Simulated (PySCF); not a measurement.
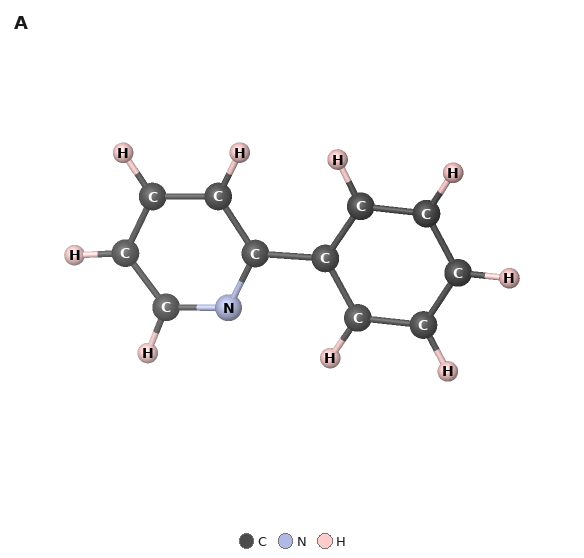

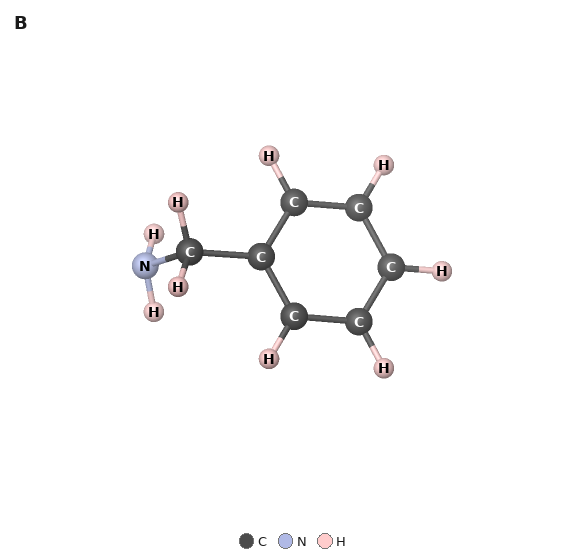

Two related species, optimised with GFN2-xTB; properties computed with PySCF 2.14.0. Both: charge 0, singlet.

Question: Identify both.

Answer: A is C11H9N (c1ccc(-c2ccccn2)cc1), B is C7H9N (NCc1ccccc1).

Compare them. With PBE0/pcSseg-1: dipole moment (D), HOMO–LUMO gap (eV), HOMO energy (Kohn–Sham orbital) (eV), shielding of N (ppm), Hirshfeld charge of N (e), IAO charge of N (e). With GFN2-xTB: mean N–C length (Å).

```json
{"quantity": "dipole moment (D)", "A": "1.77", "B": "1.23"}
{"quantity": "HOMO–LUMO gap (eV)", "A": "5.33", "B": "6.38"}
{"quantity": "HOMO energy (Kohn–Sham orbital) (eV)", "A": "−6.69", "B": "−6.63"}
{"quantity": "shielding of N (ppm)", "A": "−77.0", "B": "205.0"}
{"quantity": "Hirshfeld charge of N (e)", "A": "−0.14", "B": "−0.24"}
{"quantity": "IAO charge of N (e)", "A": "−0.29", "B": "−0.57"}
{"quantity": "mean N–C length (Å)", "A": "1.325", "B": "1.460"}
```

Each is one conformer, and no frequency run is at hand to confirm it as a minimum.

Of two timed runs behind this (PBE0/pcSseg-1 NMR shielding; inputs of 17 to 21 atoms), the shorter needed 26 s of wall time and the longer 42 s, on one thread (processor not recorded).
